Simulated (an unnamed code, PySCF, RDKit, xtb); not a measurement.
# Which structure has the formula GePNH3F?, part 2 of 2

Only the formula GePNH3F is given. Aim: find the structure of lowest free energy at 298.15 K, then its properties.

xtb, the unnamed code and PySCF; isolated molecules. Earlier steps stand in the parts before.

### Step 10. The final energy

Single points at CCSD(T)/def2-TZVP on the refined geometries decide the order.

c149, CCSD(T)/def2-TZVP:

input.yaml

```yaml
crystal:
  periodic: [false, false, false]
  atoms:
    - symbol: F
      position_ang: [1.498418, 1.517157, 0.329685]
    - symbol: Ge
      position_ang: [0.798263, 0.238072, 1.327552]
    - symbol: N
      position_ang: [0.054772, -0.638764, -0.102137]
    - symbol: P
      position_ang: [-0.861467, -2.092240, 0.059637]
    - symbol: H
      position_ang: [-0.266434, -2.895186, -0.966418]
    - symbol: H
      position_ang: [-1.999906, -1.778411, -0.750926]
    - symbol: H
      position_ang: [0.203854, -0.228898, -1.025024]
basis:
  gaussian: {orbitals: def2-TZVP}
correlation: {method: ccsd_t, frozen_orbitals: {Ge: 9, P: 5, H: 0, F: 1, "N": 1}}
```

Started as:

```
$ dft run input.yaml --threads 2 --pin off --max-ram 4350MiB --events-out events.jsonl --progress --plain --runs-dir runs
```

The log of the run, cut to the lines that bear on the results:

```text
Warning: RAYON_NUM_THREADS=2 ignored (pool sized by the plan → 2); use --threads N
Functional definition: HF
  name "HF"
[...]
1096 factors; integrals over basis functions are off by at most 1.1e-3 eV
[...]
mean field -69984.32728679 eV, -2571.8765907088 hartree, gradient 2.9e-6 eV, S^2 0.000000; 0 other end points of the search recorded, 0 dependent functions left out
16 core orbitals not correlated: weight in the atoms' cores, before any rotation towards them, 1.000 or more for the frozen orbitals, at most 0.000 for the correlated occupied ones
reference -69984.32728679 eV, -2571.8765907088 hartree; 17, 17 occupied and 132, 132 virtual orbitals, 1096 factors
second order -22.66559750 eV of doubles, -0.00000000 eV of singles
cycle   1  -22.50801999 eV  change    1.6e-1 eV  update   1.2e-1
[...]
cycle  10  -23.29907750 eV  change   -3.5e-5 eV  update   3.0e-5
perturbative correction -0.90847871 eV, -0.0333859768 hartree
Total energy: -70008.53484301 eV, -2572.7662019912 hartree
```

It took 16 s on 2 threads of Intel Xeon 6975P-C (Granite Rapids), shared host; peak memory 1.4 GiB.

### Step 11. c937 at CCSD(T)/def2-TZVP

input.yaml

```yaml
crystal:
  periodic: [false, false, false]
  atoms:
    - {symbol: F, position_ang: [0.211096, 1.066686, -1.655354]}
    - {symbol: Ge, position_ang: [-0.701816, 1.862903, -0.373537]}
    - {symbol: "N", position_ang: [-0.335650, 0.592090, 0.894103]}
    - {symbol: P, position_ang: [0.596661, -0.880823, 0.823087]}
    - {symbol: H, position_ang: [1.764936, -0.391175, 0.160930]}
    - {symbol: H, position_ang: [0.080062, -1.431516, -0.390631]}
    - {symbol: H, position_ang: [-0.735149, 0.746927, 1.817351]}
basis:
  gaussian:
    orbitals: def2-TZVP
correlation:
  method: ccsd_t
  frozen_orbitals: {Ge: 9, P: 5, H: 0, F: 1, "N": 1}
```

Started as:

```
$ dft run input.yaml --threads 2 --pin off --max-ram 4350MiB --events-out events.jsonl --progress --plain --runs-dir runs
```

The log of the run, cut to the lines that bear on the results:

```text
Warning: RAYON_NUM_THREADS=2 ignored (pool sized by the plan → 2); use --threads N
[... 2 set-up lines as earlier in the session ...]
[...]
1095 factors; integrals over basis functions are off by at most 1.2e-3 eV
[...]
mean field -69984.25759454 eV, -2571.8740295657 hartree, gradient 1.7e-6 eV, S^2 0.000000; 0 other end points of the search recorded, 0 dependent functions left out
16 core orbitals not correlated: weight in the atoms' cores, before any rotation towards them, 1.000 or more for the frozen orbitals, at most 0.000 for the correlated occupied ones
reference -69984.25759454 eV, -2571.8740295657 hartree; 17, 17 occupied and 132, 132 virtual orbitals, 1095 factors
second order -22.68596087 eV of doubles, -0.00000000 eV of singles
cycle   1  -22.52329295 eV  change    1.6e-1 eV  update   1.3e-1
[...]
cycle  10  -23.32141165 eV  change   -9.4e-6 eV  update   3.1e-5
perturbative correction -0.91477968 eV, -0.0336175333 hartree
Total energy: -70008.49378587 eV, -2572.7646931693 hartree
```

It took 16 s on 2 threads of Intel Xeon 6975P-C (Granite Rapids), shared host; peak memory 1.4 GiB.

### Step 12. Putting it together

Energies in kcal/mol from c620a; G adds the thermal terms to the CCSD(T)/def2-TZVP energy. The columns left of the relaxed level are at the tight-binding geometries.

```tsv
label	SMILES	spin	GFN2-xTB	HF/STO-3G	r2SCAN-D4/def2-SVP	PBE0-D3(BJ)/def2-SVP	HF/def2-TZVP	MP2/def2-TZVP	CCSD(T)/def2-TZVP	G	share at equilibrium	T1
c620a	[F][Ge][NH][PH2] ‡	singlet	0.0	0.0	0.0	0.0	0.0	0.0	0.0	0.0	43.4 %	0.015
c149	[F][Ge][NH][PH2] ‡	singlet	0.5	-0.2	-0.2	-0.7	-1.0	-1.0	-0.9	0.1	36.4 %	0.015
c937	[F][Ge][NH][PH2] ‡	singlet	0.6	-1.0	-0.5	-0.5	0.6	0.1	0.1	0.5	20.2 %	0.015
c338a	[F][Ge]1[NH2][PH]1 ‡	singlet	12.1	18.0	3.4	0.9	12.5	5.1	5.0	8.0	< 0.1 %	0.015
```

‡ marks the bonded skeleton alone, with all bonds drawn single: no Lewis structure was assigned that passes a check against the bond lengths.

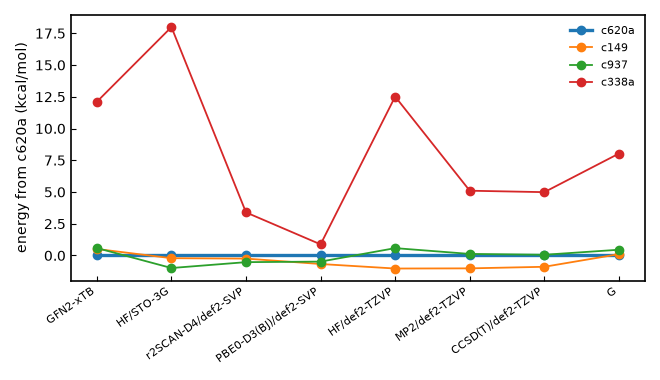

The finalists at each level, measured from c620a.

Lowest found: c620a, `[F][Ge][NH][PH2]` ‡, a singlet of point group C1. Bond lengths: F1–Ge2 1.766 Å, Ge2–N3 1.832 Å, N3–P4 1.734 Å, N3–H5 1.020 Å, P4–H6 1.436 Å, P4–H7 1.431 Å. Angles: F1–Ge2–N3 94.5°, Ge2–N3–P4 129.9°, Ge2–N3–H5 116.3°, P4–N3–H5 113.6°, N3–P4–H6 101.1°, N3–P4–H7 98.5°, H6–P4–H7 92.2°.

```xyz
7

F    -1.5774    1.9247   -1.0088
Ge   -1.8099    1.3158    0.6326
N    -1.1133   -0.3395    0.2711
P    -0.8102   -1.6746    1.3353
H    -0.7734   -0.4882   -0.6788
H    -2.1488   -2.0631    1.6792
H    -0.6494   -0.9423    2.5547
```

‡ marks the bonded skeleton alone, with all bonds drawn single: no Lewis structure was assigned that passes a check against the bond lengths.

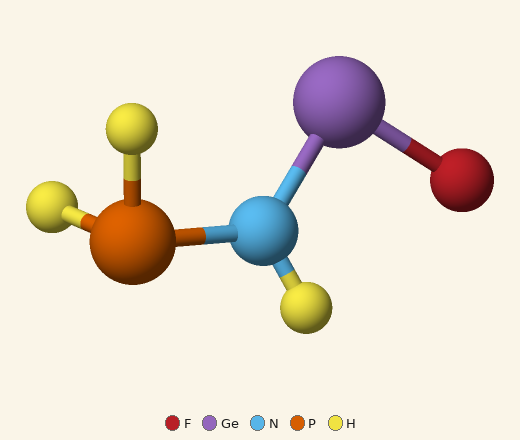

The lowest structure found, seen from a chosen angle (fluorine red, germanium purple, nitrogen blue, phosphorus orange, hydrogen yellow).

### Step 13. Density, orbitals and dipole (PBE0/def2-TZVPD)

input.yaml

```yaml
basis:
  gaussian:
    orbitals: def2-TZVPD
crystal:
  periodic: [false, false, false]
  atoms:
    - {symbol: F, position_ang: [-1.577418, 1.924660, -1.008791]}
    - {symbol: Ge, position_ang: [-1.809871, 1.315772, 0.632608]}
    - {symbol: "N", position_ang: [-1.113332, -0.339472, 0.271128]}
    - {symbol: P, position_ang: [-0.810190, -1.674586, 1.335311]}
    - {symbol: H, position_ang: [-0.773382, -0.488207, -0.678814]}
    - {symbol: H, position_ang: [-2.148848, -2.063132, 1.679184]}
    - {symbol: H, position_ang: [-0.649384, -0.942264, 2.554679]}
hamiltonian:
  xc: {name: PBE0}
output: {forces: true, orbitals: {seedname: orbitals}}
```

Started as:

```
$ dft run input.yaml --threads 2 --pin off --max-ram 4350MiB --events-out events.jsonl --progress --plain --runs-dir runs
```

The log of the run, cut to the lines that bear on the results:

```text
Warning: RAYON_NUM_THREADS=2 ignored (pool sized by the plan → 2); use --threads N
[... 2 set-up lines as earlier in the session ...]
[...]
1247 factors; their error is unknown
[...]
mean field -70051.34577503 eV, -2574.3394747247 hartree, gradient 3.7e-5 eV, S^2 0.000000; 0 other end points of the search recorded, 0 dependent functions left out
[...]
reference -70051.34581234 eV, -2574.3394760960 hartree; 33, 33 occupied and 168, 168 virtual orbitals, 1247 factors
[...]
Atom 2 at    -1.113332    -0.339472     0.271128 Å, force     0.120423    -0.273457    -0.063043 eV/Å
Atom 3 at    -0.810190    -1.674586     1.335311 Å, force    -0.211890     0.316459    -0.019486 eV/Å
Atom 4 at    -0.773382    -0.488207    -0.678814 Å, force    -0.077935     0.008317     0.292208 eV/Å
Atom 5 at    -2.148848    -2.063132     1.679184 Å, force     0.174975     0.062737    -0.052940 eV/Å
Atom 6 at    -0.649384    -0.942264     2.554679 Å, force    -0.015470    -0.089595    -0.157106 eV/Å
Dipole moment:    -0.064245    -0.145167     0.272331 e Å
```

It took 3.9 s on 2 threads of Intel Xeon 6975P-C (Granite Rapids), shared host; peak memory 0.56 GiB.

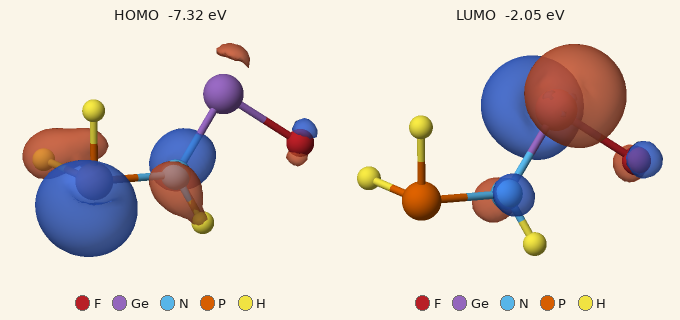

Frontier orbitals of this run, surfaces at ±0.2 Å^-3/2.

### Step 14. Frequencies after a tight-binding relaxation (GFN2-xTB)

start.xyz

```xyz
7
c620a
F     -1.577418     1.924660    -1.008791
Ge    -1.809871     1.315772     0.632608
N     -1.113332    -0.339472     0.271128
P     -0.810190    -1.674586     1.335311
H     -0.773382    -0.488207    -0.678814
H     -2.148848    -2.063132     1.679184
H     -0.649384    -0.942264     2.554679
```

Started as:

```
$ xtb start.xyz --gfn 2 --ohess tight
```

The log of the run, cut to the lines that bear on the results:

```text
[...]
         ::                     SUMMARY                     ::
         :::::::::::::::::::::::::::::::::::::::::::::::::::::
         :: total energy             -13.731174368589 Eh    ::
         :: gradient norm              0.000219906969 Eh/a0 ::
         :: HOMO-LUMO gap              3.516804488895 eV    ::
         ::.................................................::
         :: SCC energy               -13.782660497914 Eh    ::
         :: -> isotropic ES            0.009113890531 Eh    ::
         :: -> anisotropic ES         -0.002414147734 Eh    ::
         :: -> anisotropic XC          0.003190659271 Eh    ::
         :: -> dispersion             -0.004414246315 Eh    ::
         :: repulsion energy           0.051486129324 Eh    ::
         :: add. restraining           0.000000000000 Eh    ::
         :: total charge              -0.000000000000 e     ::
         :::::::::::::::::::::::::::::::::::::::::::::::::::::
[...]
          | TOTAL ENERGY              -13.731174368591 Eh   |
          | TOTAL ENTHALPY            -13.690416511476 Eh   |
          | TOTAL FREE ENERGY         -13.729578409935 Eh   |
          | GRADIENT NORM               0.000219963789 Eh/α |
[...]
```

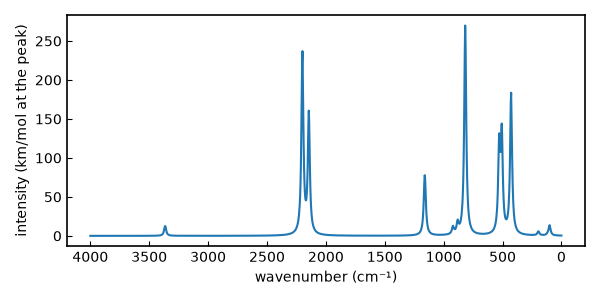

Harmonic infrared spectrum, unscaled, lines broadened by 10 cm⁻¹.

### Step 15. Electronic excitations (TD-B3LYP/def2-SVPD)

An in-house driver calls PySCF's response routines at TD-B3LYP/def2-SVPD; it has no typed input.

The log of the run:

```text
coarse grid: 31664 points
cycle   1  E = -2574.2946359870  dE = -4.588e-01  |g| = 7.786e-01  |ddm| = 3.175e+00
cycle   2  E = -2573.8996534346  dE =  3.950e-01  |g| = 1.659e+00  |ddm| = 1.903e+00
cycle   3  E = -2574.3989496395  dE = -4.993e-01  |g| = 1.387e-01  |ddm| = 1.219e+00
cycle   4  E = -2574.4012605932  dE = -2.311e-03  |g| = 6.265e-02  |ddm| = 1.550e-01
cycle   5  E = -2574.4016466178  dE = -3.860e-04  |g| = 3.410e-02  |ddm| = 7.021e-02
cycle   6  E = -2574.4019281836  dE = -2.816e-04  |g| = 3.567e-03  |ddm| = 2.948e-02
cycle   7  E = -2574.4019308297  dE = -2.646e-06  |g| = 7.321e-04  |ddm| = 4.634e-03
final grid: 63680 points
cycle   8  E = -2574.4018529494  dE = -4.038e-08  |g| = 9.113e-04  |ddm| = 4.867e-03
cycle   9  E = -2574.4018526680  dE =  2.814e-07  |g| = 1.518e-03  |ddm| = 2.338e-03
cycle  10  E = -2574.4018531246  dE = -4.566e-07  |g| = 2.652e-04  |ddm| = 1.344e-03
cycle  11  E = -2574.4018531403  dE = -1.569e-08  |g| = 2.690e-05  |ddm| = 2.607e-04
cycle  12  E = -2574.4018531404  dE = -1.655e-10  |g| = 1.022e-05  |ddm| = 3.248e-05
converged SCF energy = -2574.4018531404

Static polarisability (au): isotropic 66.849, principal 54.071 60.563 85.914

Singlet excitations
state   eV       nm        f      main configurations
  1   4.0621    305.2   0.03314   H->L 0.98
  2   5.0566    245.2   0.07386   H-1->L 0.94
  3   5.5200    224.6   0.04206   H-2->L 0.95
  4   5.7137    217.0   0.04293   H->L+1 0.93
  5   6.2255    199.2   0.04081   H->L+2 0.92
  6   6.4362    192.6   0.04622   H-1->L+1 0.80, H-2->L+1 0.15
  7   6.8031    182.2   0.07401   H->L+3 0.92
  8   6.8886    180.0   0.02177   H-1->L+2 0.84, H-2->L+2 0.08

Triplet excitations (Tamm-Dancoff, eV): 3.3671 3.8842 4.6571
```

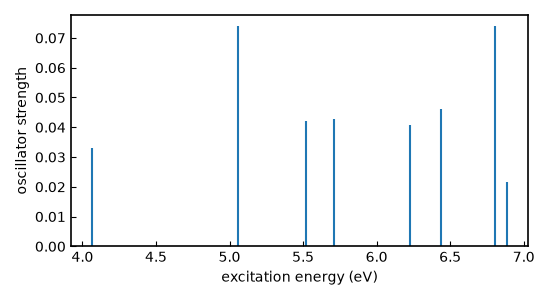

Vertical excitations as sticks.

The roots found:

```tsv
excited state	energy (eV)	strength
1	4.062	0.0331
2	5.057	0.0739
3	5.520	0.0421
4	5.714	0.0429
5	6.226	0.0408
6	6.436	0.0462
7	6.803	0.0740
8	6.889	0.0218
```

### Step 16. NMR shieldings (GIAO PBE0/pcSseg-1)

An in-house driver calls PySCF's response routines at GIAO PBE0/pcSseg-1; it has no typed input.

The log of the run:

```text
coarse grid: 31664 points
cycle   1  E = -2573.8832674820  dE = -5.248e-01  |g| = 1.059e+00  |ddm| = 2.520e+00
cycle   2  E = -2573.5796433379  dE =  3.036e-01  |g| = 1.677e+00  |ddm| = 1.432e+00
cycle   3  E = -2573.9955736177  dE = -4.159e-01  |g| = 2.585e-01  |ddm| = 1.024e+00
cycle   4  E = -2574.0053786019  dE = -9.805e-03  |g| = 7.077e-02  |ddm| = 1.631e-01
cycle   5  E = -2574.0057665268  dE = -3.879e-04  |g| = 2.445e-02  |ddm| = 5.433e-02
cycle   6  E = -2574.0058958048  dE = -1.293e-04  |g| = 7.883e-03  |ddm| = 2.259e-02
cycle   7  E = -2574.0059071511  dE = -1.135e-05  |g| = 9.599e-04  |ddm| = 5.646e-03
cycle   8  E = -2574.0059073705  dE = -2.194e-07  |g| = 2.109e-04  |ddm| = 1.224e-03
final grid: 63680 points
cycle   9  E = -2574.0058274719  dE = -3.489e-08  |g| = 2.084e-04  |ddm| = 7.323e-04
cycle  10  E = -2574.0058274723  dE = -3.529e-10  |g| = 2.167e-04  |ddm| = 4.553e-04
cycle  11  E = -2574.0058274822  dE = -9.899e-09  |g| = 4.882e-05  |ddm| = 2.125e-04
cycle  12  E = -2574.0058274826  dE = -4.375e-10  |g| = 5.228e-06  |ddm| = 3.562e-05
converged SCF energy = -2574.0058274826

GIAO shielding tensors (ppm)
atom      isotropic    diamagn.    paramagn.     s11        s22        s33       span
  0 F      154.349     479.605    -325.256   -104.953    282.069    285.931    390.884
  1 Ge    1109.492    2753.867   -1644.375    425.264   1277.525   1625.687   1200.422
  2 N      136.811     330.530    -193.719    -74.276    208.190    276.521    350.796
  3 P      430.920     963.022    -532.102    300.740    406.357    585.662    284.922
  4 H       26.873      34.468      -7.596     21.193     24.394     35.030     13.837
  5 H       25.988      27.035      -1.047     20.606     24.497     32.860     12.254
  6 H       25.619      27.959      -2.341     21.530     24.886     30.440      8.910
```

Isotropic shieldings (absolute, not shifts):

```tsv
atoms	shielding (ppm)
F1	154.3
Ge2	1109.5
N3	136.8
P4	430.9
H5	26.87
H6	25.99
H7	25.62
```

### Step 17. The cation at the same geometry (PBE0/def2-TZVPD)

input.yaml

```yaml
crystal:
  periodic: [false, false, false]
  atoms:
    - {symbol: F, position_ang: [-1.577418, 1.924660, -1.008791]}
    - {symbol: Ge, position_ang: [-1.809871, 1.315772, 0.632608]}
    - {symbol: N, position_ang: [-1.113332, -0.339472, 0.271128]}
    - {symbol: P, position_ang: [-0.810190, -1.674586, 1.335311]}
    - {symbol: H, position_ang: [-0.773382, -0.488207, -0.678814]}
    - {symbol: H, position_ang: [-2.148848, -2.063132, 1.679184]}
    - {symbol: H, position_ang: [-0.649384, -0.942264, 2.554679]}
basis:
  gaussian: {orbitals: def2-TZVPD}
total_charge: 1
hamiltonian: {xc: pbe0}
magnetization: {spin_polarized: true, initial_magnetization: 1}
```

Started as:

```
$ dft run input.yaml --threads 2 --pin off --max-ram 4350MiB --events-out events.jsonl --progress --plain --runs-dir runs
```

The log of the run, cut to the lines that bear on the results:

```text
Warning: RAYON_NUM_THREADS=2 ignored (pool sized by the plan → 2); use --threads N
[... 2 set-up lines as earlier in the session ...]
[...]
1247 factors; their error is unknown
[...]
mean field -70042.03531661 eV, -2573.9973216886 hartree, gradient 1.7e-5 eV, S^2 0.760078; 2 other end points of the search recorded, 0 dependent functions left out
reference -70042.03535128 eV, -2573.9973229629 hartree; 33, 32 occupied and 168, 169 virtual orbitals, 1247 factors
Total energy: -70042.03535128 eV, -2573.9973229629 hartree
```

Run time: 7.8 s. Hardware: 2 threads of Intel Xeon 6975P-C (Granite Rapids), shared host; peak memory 0.73 GiB.

Difference from the parent: 9.31 eV.

### Step 18. The anion at the same geometry (PBE0/def2-TZVPD)

input.yaml: that of step 17 with these lines changed.

```diff
@@ -12,4 +12,5 @@
   gaussian: {orbitals: def2-TZVPD}
-total_charge: 1
-hamiltonian: {xc: pbe0}
+total_charge: -1
 magnetization: {spin_polarized: true, initial_magnetization: 1}
+hamiltonian: {xc: {name: PBE0}}
+scf: {lower_state_search: off}
```

Started as:

```
$ dft run input.yaml --threads 2 --pin off --max-ram 4350MiB --events-out events.jsonl --progress --plain --runs-dir runs
```

The log of the run, cut to the lines that bear on the results:

```text
Warning: RAYON_NUM_THREADS=2 ignored (pool sized by the plan → 2); use --threads N
[... 2 set-up lines as earlier in the session ...]
[...]
1247 factors; their error is unknown
[...]
mean field -70051.62261460 eV, -2574.3496483914 hartree, gradient 3.0e-6 eV, S^2 0.755864; 0 other end points of the search recorded, 0 dependent functions left out
reference -70051.62265062 eV, -2574.3496497151 hartree; 34, 33 occupied and 167, 168 virtual orbitals, 1247 factors
Total energy: -70051.62265062 eV, -2574.3496497151 hartree
Checks for a lower state left out: stability, starts, cluster_reference, orbital_swaps, neighbouring_geometries, increment
```

It took 3.9 s on 2 threads of Intel Xeon 6975P-C (Granite Rapids), shared host; peak memory 0.68 GiB.

Parent less the species with the added electron: 0.28 eV.

### Step 19. The triplet at the same geometry (PBE0/def2-TZVPD)

input.yaml

```yaml
basis:
  gaussian: {orbitals: def2-TZVPD}
crystal:
  periodic: [false, false, false]
  atoms:
    - symbol: F
      position_ang: [-1.577418, 1.924660, -1.008791]
    - symbol: Ge
      position_ang: [-1.809871, 1.315772, 0.632608]
    - symbol: "N"
      position_ang: [-1.113332, -0.339472, 0.271128]
    - symbol: P
      position_ang: [-0.810190, -1.674586, 1.335311]
    - symbol: H
      position_ang: [-0.773382, -0.488207, -0.678814]
    - symbol: H
      position_ang: [-2.148848, -2.063132, 1.679184]
    - symbol: H
      position_ang: [-0.649384, -0.942264, 2.554679]
magnetization: {spin_polarized: true, initial_magnetization: 2}
hamiltonian: {xc: pbe0}
```

Started as:

```
$ dft run input.yaml --threads 2 --pin off --max-ram 4350MiB --events-out events.jsonl --progress --plain --runs-dir runs
```

The log of the run, cut to the lines that bear on the results:

```text
Warning: RAYON_NUM_THREADS=2 ignored (pool sized by the plan → 2); use --threads N
[... 2 set-up lines as earlier in the session ...]
[...]
1247 factors; their error is unknown
[...]
mean field -70048.04193634 eV, -2574.2180608922 hartree, gradient 1.4e-5 eV, S^2 2.005076; 2 other end points of the search recorded, 0 dependent functions left out
reference -70048.04197379 eV, -2574.2180622686 hartree; 34, 32 occupied and 167, 169 virtual orbitals, 1247 factors
Total energy: -70048.04197379 eV, -2574.2180622686 hartree
```

It took 7.8 s on 2 threads of Intel Xeon 6975P-C (Granite Rapids), shared host; peak memory 0.77 GiB.

It lies 3.30 eV above the singlet.

### Step 20. Summary of results

This closing draws on all 2 parts.

| quantity | value |
| --- | --- |
| lowest structure found | [F][Ge][NH][PH2] ‡, singlet, C1 |
| next finalist | [F][Ge][NH][PH2] ‡, singlet, 0.1 kcal/mol higher in G |
| share at equilibrium, among the finalists | 43.4 % |
| funnel | 90 starts, 61 minima at GFN2-xTB, 18 screening runs, 4 rescued, 6 relaxed, 4 ranked |
| harmonic wavenumbers, lowest and highest (PBE0-D3(BJ)/def2-SVP) | 78 and 3583 cm⁻¹ |
| rotational constants, same geometry | 0.3985, 0.05404, 0.04817 cm⁻¹ |
| dipole moment (PBE0/def2-TZVPD) | 1.51 D |
| HOMO energy (PBE0/def2-TZVPD) | -7.32 eV |
| LUMO energy (PBE0/def2-TZVPD) | -2.05 eV |
| HOMO–LUMO gap (PBE0/def2-TZVPD) | 5.27 eV |
| lowest excitation (TD-B3LYP/def2-SVPD) | 4.06 eV (f = 0.033) |
| strongest of the states computed, same level | 6.80 eV (f = 0.074) |
| lowest triplet excitation, same level, Tamm-Dancoff | 3.37 eV |
| vertical ionisation energy | 9.31 eV |
| vertical electron affinity | 0.28 eV |
| vertical triplet less singlet | +3.30 eV |

`[F][Ge][NH][PH2]` ‡ comes out lowest. The next finalist is drawn with the same bonds. At 0.1 kcal/mol the two aren't resolved. The thermal terms turn the order: in electronic energy alone `[F][Ge][NH][PH2]` ‡ is lowest. GFN2-xTB, HF/STO-3G, r2SCAN-D4/def2-SVP, PBE0-D3(BJ)/def2-SVP, HF/def2-TZVP and MP2/def2-TZVP already put its bonding pattern lowest among the structures in one piece. 5 minima inside the window were never screened. Lowest found is not proven lowest: the search is finite, and each finalist counts with one conformer. Patterns outside the rules of the enumeration were met only by chance.

‡ marks the bonded skeleton alone, with all bonds drawn single: no Lewis structure was assigned that passes a check against the bond lengths.
